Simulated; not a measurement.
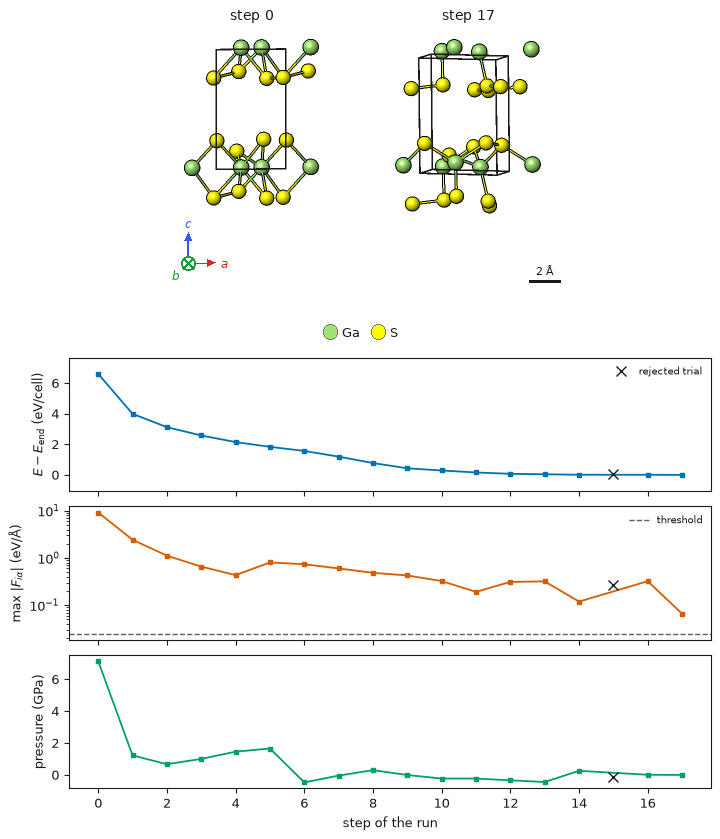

First and last geometry of a relaxation of crystalline GaS₃ (a generated structure, set up in P1) (coarse preliminary run), with the history of the run. A ball-and-stick model of the cell of the calculation, reduced to other axes, seen along the b axis. Lengths and directions refer to the drawn axes.

Theory: DFT PBE, scalar-relativistic, plane waves, PAW. Set-up: plane-wave cutoff 420 eV; k-point mesh 6 × 6 × 4; occupations gaussian; smearing width 0.2 eV; no spin polarisation; cell and atoms relaxed; force threshold 0.025 eV/Å; at most 60 steps.

**Did the run converge, and what did it change?**

The run was cut off at its time limit before the relaxation converged, so the last structure is only a point on the way. After 16 accepted moves (17 points after the start) the energy has fallen by 6.600 eV per cell of the calculation. Largest force component: 9.2 eV/Å at the start, 0.066 eV/Å at the end. The pressure goes from 7.13 to 0.00 GPa. The line search rejected the trial step at point 15 of the run, counted from 0. The largest move relative to the cell is that of an S atom, 1.73 Å roughly along +b. Largest moves by element: S 1.73 Å, Ga 1.40 Å. The volume changes by +13.1 %, with a 5.165 → 5.323 Å (+3.1 %), b 5.234 → 5.325 Å (+1.8 %), c 7.747 → 7.461 Å (−3.7 %), α 89.5° → 94.9°, β 89.3° → 92.7°, γ 60.5° → 78.0°. Among the contacts that change: Ga–S 2.859 → 5.845 Å, Ga–S 2.607 → 4.352 Å, Ga–S 2.637 → 4.247 Å, Ga–S 2.197 → 3.640 Å. New near contacts form: S–S (2.76 → 2.13 Å). Near contacts open: Ga–S (2.20 → 3.64 Å), Ga–S (2.61 → 4.35 Å). Bond angles that change, for instance: S–Ga–S 167.9° → 117.6°, S–Ga–S 68.6° → 112.7°, Ga–S–S 138.4° → 96.8°. The space group stays P1 (No. 1). The run took 7.7 min on 1 thread of Intel(R) Xeon(R) 6975P-C (Granite Rapids), on a shared host, peak memory 0.68 GiB.

| step | E − E(0), meV/atom | largest force component, eV/Å | pressure, GPa | volume, Å³/atom | note |
| --- | --- | --- | --- | --- | --- |
| 0 | 0.00 | 9.1566 | 7.13 | 22.774 |  |
| 1 | -326.16 | 2.4282 | 1.22 | 23.213 |  |
| 2 | -435.00 | 1.1206 | 0.67 | 23.688 |  |
| 3 | -503.02 | 0.6564 | 1.00 | 23.880 |  |
| 4 | -556.86 | 0.4344 | 1.46 | 24.170 |  |
| 5 | -595.85 | 0.8036 | 1.66 | 24.567 |  |
| 6 | -629.33 | 0.7371 | -0.47 | 25.436 |  |
| 7 | -675.79 | 0.6011 | -0.04 | 25.029 |  |
| 8 | -728.32 | 0.4846 | 0.30 | 24.752 |  |
| 9 | -771.15 | 0.4272 | -0.01 | 24.718 |  |
| 10 | -789.06 | 0.3246 | -0.23 | 24.938 |  |
| 11 | -805.11 | 0.1923 | -0.23 | 25.086 |  |
| 12 | -816.20 | 0.3117 | -0.34 | 25.329 |  |
| 13 | -819.87 | 0.3200 | -0.44 | 25.289 |  |
| 14 | -823.74 | 0.1194 | 0.26 | 25.346 |  |
| 15 | -818.67 | 0.2696 | -0.14 | 25.961 | rejected |
| 16 | -823.99 | 0.3222 | 0.01 | 25.648 |  |
| 17 | -825.05 | 0.0663 | 0.00 | 25.750 |  |
